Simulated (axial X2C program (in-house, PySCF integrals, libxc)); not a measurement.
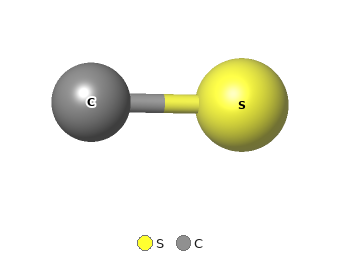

Fig. 1: The molecule at the reference distance of 1.627 Å.

**Relativistic diatomic calculation, with input and output: SC⁻**

- system: SC⁻, single determinant with Ω = 1/2.
- method: PBE0, two-component X2C with atomic mean-field Coulomb and Gaunt terms, S dyall-av3z, C dyall-av3z (cores contracted) (axial X2C program (in-house, PySCF integrals, libxc))

Input:
```
{"zs": [16, 6], "q": -1, "bas": ["dyall-av3z", "dyall-av3z"], "levels": ["PBE0", "HF", "BLYP"], "cc": true, "r0": 1.61, "thr": -2.0, "nmax": 90, "npts": 10, "nst": 2, "ntry": 6}
```

The line is the task of a batch: nuclear charges, charge, bases, the levels to run, a first guess of the distance and further settings. This report covers PBE0 with spin-orbit coupling. The log is that of the reference distance 1.627 Å.

Hardware: 1 thread of Intel Xeon (Sapphire Rapids), 192 GiB of memory available, shared host.

Launched within a batch (the task file carries these settings):
```bash
python <driver script> task.json out
```

The program's output:
```
two-component X2C + atomic mean field  PBE0
basis functions 120  fitting functions 616  grid points 4349
iter        total energy     max residual
   1       -434.322269638     1.29e+00
   2       -435.896859278     9.88e-01
   3       -436.644948012     2.61e-01
   4       -436.994095431     1.89e-01
   5       -437.012993329     9.49e-02
   6       -437.079918897     1.07e-01
   7       -437.111194112     2.26e-02
   8       -437.112262963     8.30e-03
   9       -437.112391612     3.26e-03
  10       -437.112422486     7.56e-04
  11       -437.112426595     6.87e-04
  12       -437.112427255     2.07e-04
  13       -437.112427342     1.29e-04
  14       -437.112427372     3.26e-05
  15       -437.112427376     1.50e-05
converged
one-electron -669.70645203  Coulomb 232.53202646  exact exchange -7.58977248  xc functional -23.51003505  nuclear repulsion 31.22373217  atomic mean-field constant -0.06192646
```

The points of the curve:

| R (Å) | E (hartree) | dipole (D; origin at the first atom, positive when the second is positive) | highest filled (eV) | lowest empty (eV) |
| --- | --- | --- | --- | --- |
| 1.529 | −437.106126 | −4.95 | 2.07 | 3.47 |
| 1.578 | −437.111143 | −4.93 | 1.90 | 3.50 |
| 1.627 | −437.112427 | −4.87 | 1.73 | 3.52 |
| 1.684 | −437.110355 | −4.78 | 1.52 | 3.54 |
| 1.741 | −437.105434 | −4.67 | 1.30 | 3.46 |

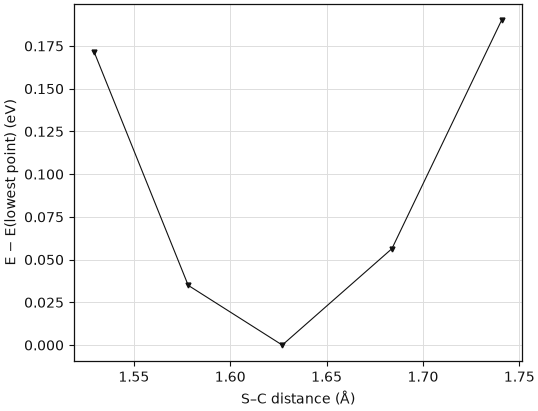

Fig. 2: Energy at 5 bond lengths, for one set of occupations held fixed; the line joins the points. A polynomial of degree 3 through 5 points gives rₑ = 1.622 Å, ωₑ = 1021 cm⁻¹ and Bₑ = 0.7341 cm⁻¹. The minimum lies 5.38 eV below S⁻ + C, each computed as one determinant at the same level.

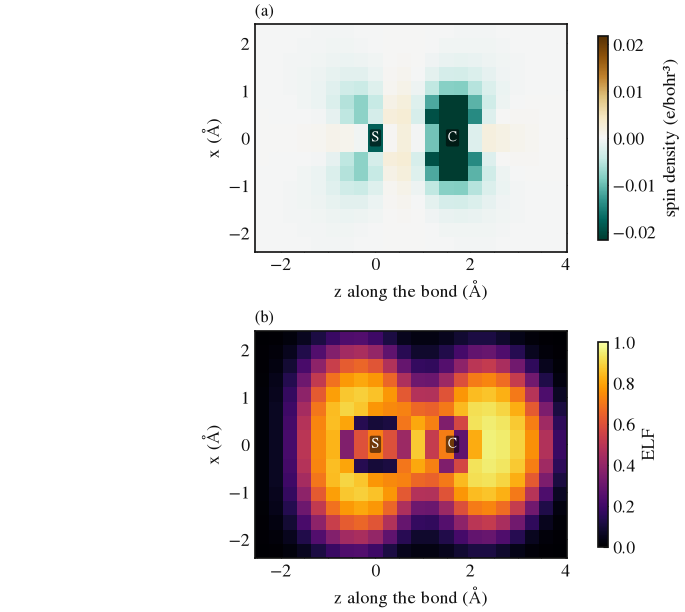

Fig. 3: (a) spin density; (b) electron localisation function, in a plane that holds the axis, at 1.63 Å, on points 0.3 Å apart (one half computed, the other mirrored); the structure near the nuclei is finer than these points.

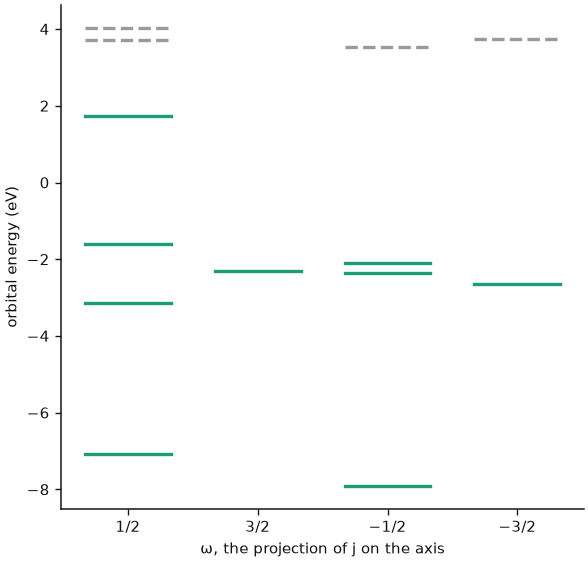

Fig. 4: Orbital energies near the frontier at 1.63 Å, filled (solid) and empty (dashed). The highest filled spinor (1/2; 43 % C p, 23 % S p) lies at 1.73 eV, the lowest empty one (−1/2; 57 % C p, 34 % S p) at 3.52 eV. A filled level above zero is held only by the finite basis .

Summary:

- outcome: converged; a filled level lies above zero
- bond length rₑ: 1.622 Å
- ωₑ: 1021 cm⁻¹
- energy at the minimum: −437.11244 hartree
- depth below the fragments: 5.38 eV
- wall time: 13 s
- peak memory: 0.58 GiB

Notes:

The highest filled level (PBE0, up to 2.07 eV) lies above zero. That is common for anions, where the functional's self-interaction leaves the outer electrons unbound; only the finite basis holds them, so such levels depend on it. Limits: 5 of the 10 points asked for were kept.
